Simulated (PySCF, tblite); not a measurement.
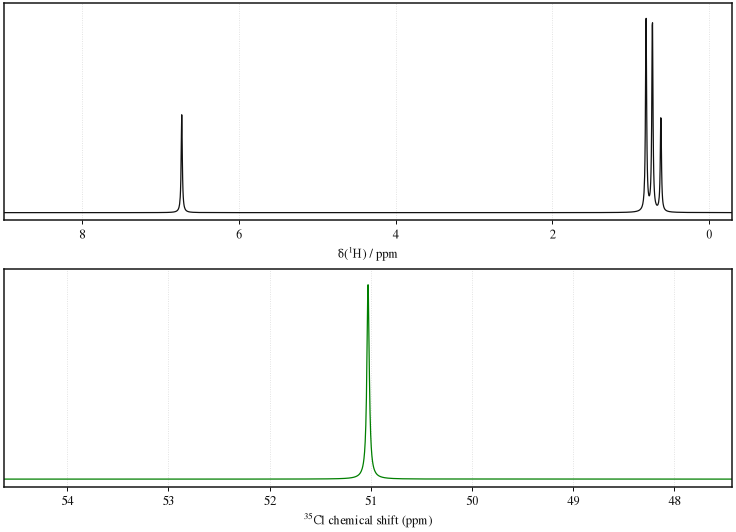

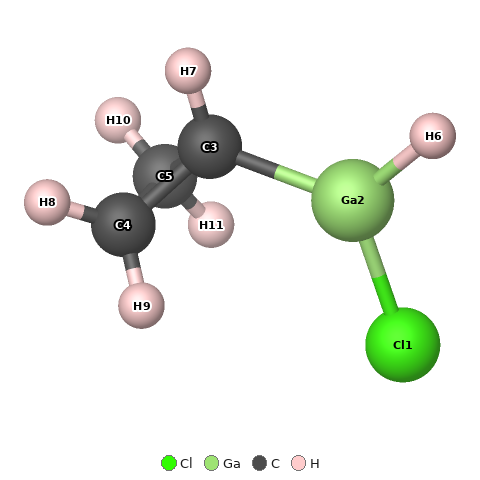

Spectrum and numbered structure of C₃H₆ClGa, SMILES [Cl][GaH][CH]1CC1, singlet. GIAO shifts, PBE0/pcSseg-1, PySCF, at a GFN2-xTB geometry (a minimum by its frequencies), against TMS for ¹H and HCl for ³⁵Cl computed at the same level (Cl: the usual scale starts at aqueous chloride instead). Gas phase, fully decoupled, line heights follow the number of nuclei, widths are arbitrary (no quadrupolar broadening); values of one conformer, averaged over methyl-type rotors and exact or near symmetry; other conformers aren't averaged in.

Question: Which atoms give which ¹H line?

Answer:
```tsv
δ (ppm)	nuclei	atoms
6.73	1	H6
0.80	2	H8, H10
0.72	2	H9, H11
0.61	1	H7
```

Question: Where does the ³⁵Cl line lie?

Answer: At 51.0 ppm (Cl1).

Known limits of this run: the tight-binding geometry is rougher than a DFT one and adds to the error; relativity, spin-orbit coupling included, is left out, which matters for Ga nuclei and their neighbours.

Wall times with 11 atoms in the input: PBE0/pcSseg-1 NMR shielding in PySCF, 55 s, on one thread of Intel Xeon at 2.5 GHz. The hosts were shared with other jobs, which can slow a run.
